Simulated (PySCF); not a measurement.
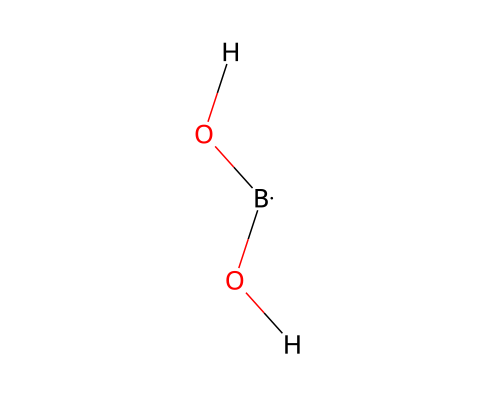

The drawing above gives the connectivity. The species is neutral and a spin doublet. The computed structure is the end point of a PBE0/def2-TZVP optimisation.

What does the molecule look like in three dimensions?

It has 5 atoms: 1 boron, 2 hydrogen and 2 oxygen (BH2O2). Its SMILES string is `O[B]O`. The point group is Cs. It is an open-shell species. All atoms lie on one plane. Coordination: 1 B bent; 2 O bent.

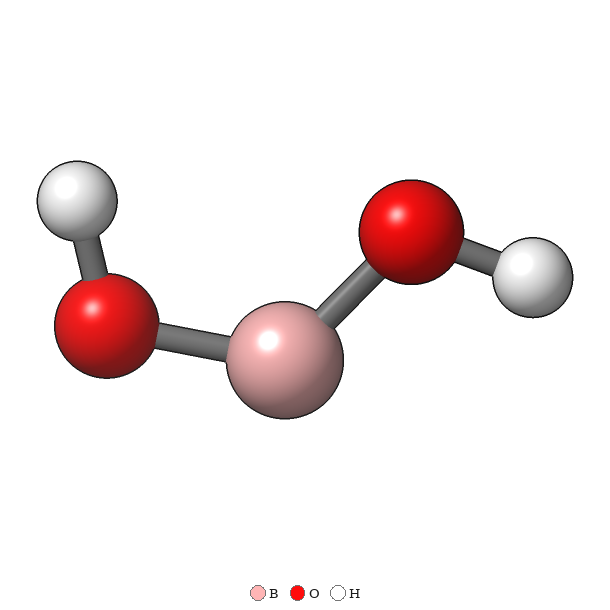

Cost: the calculation behind this (5 atoms in its input) took 60 s of wall time on 4 threads of Arm Neoverse V1. The host was shared with other jobs, which can slow a run.
